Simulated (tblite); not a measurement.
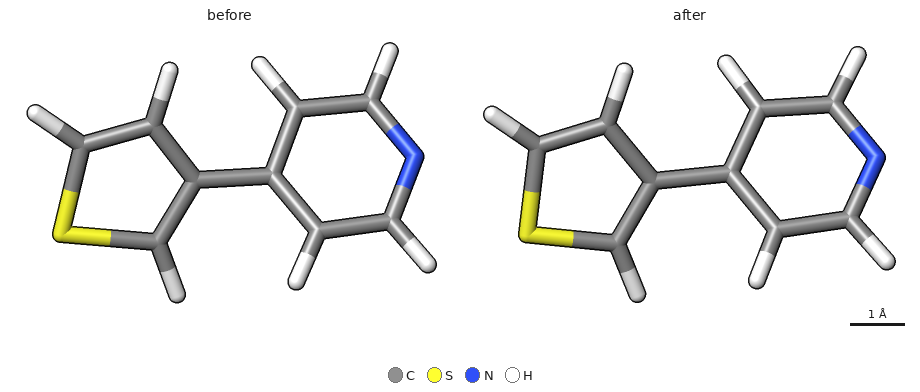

The structure of C9H7NS before (left) and after (right) a relaxation, at one scale.

The picture is a stick view, seen face on.

Level of theory: GFN2-xTB geometry optimisation, gas phase (tblite 0.8.0). 

> Describe what moved and what it gained.

The largest move after the best rigid fit is that of an H atom, 0.17 Å. Largest moves by element: H 0.17 Å, S 0.11 Å, C 0.11 Å, N 0.04 Å. Among the contacts that change: C–S 1.842 → 1.714 Å, C–C 1.350 → 1.424 Å, C–S 1.760 → 1.721 Å, C–N 1.357 → 1.322 Å. Among the angles between lasting bonds that change: C–S–C 83.5° → 90.9°, C–C–C 114.5° → 121.2°, S–C–H 112.8° → 119.4°. After 39 geometry steps the energy has fallen by 0.695 eV.

The GFN2-xTB geometry optimisation behind this (18 atoms in its input) needed 0.43 s on 2 threads of AMD EPYC 7B13, with a peak memory of 0.18 GiB. The host was shared with other jobs.
